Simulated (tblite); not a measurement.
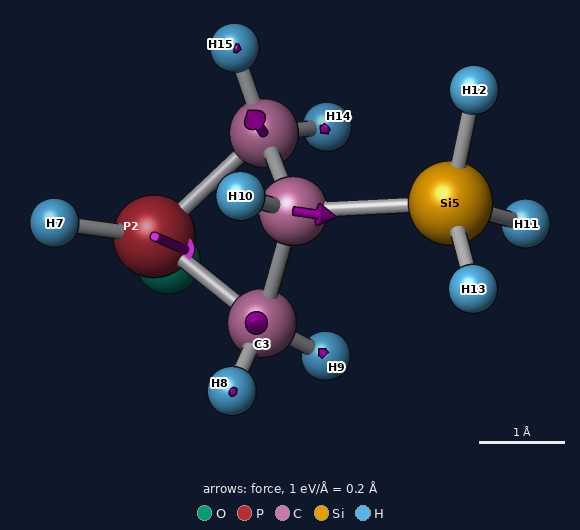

Starting geometry of C$_{3}$H$_{9}$OPSi with the computed forces as purple arrows. The picture is a ball-and-stick view, seen at a tilt.

The calculation used GFN2-xTB geometry optimisation, gas phase (tblite). 

Q: What follows when this structure is relaxed?

A: It isn't relaxed: the largest force vector, on the P atom, is 5.86 eV/Å. The final displacements follow the starting forces only in part (cosine between the two patterns 0.55). The largest move after the best rigid fit is that of the O atom, 0.32 Å. By element the largest moves are O 0.32 Å, H 0.25 Å, P 0.25 Å, C 0.10 Å, Si 0.03 Å. Some distances before and after: O–P 1.518 → 1.463 Å, C–Si 1.939 → 1.899 Å, C–P 1.804 → 1.841 Å, C–C 1.579 → 1.545 Å. Among the angles between lasting bonds that change: O–P–C 102.3° → 123.8°, O–P–C 102.8° → 123.7°, O–P–H 129.2° → 114.4°. Over 48 geometry steps the energy falls by 29.1 kcal/mol.
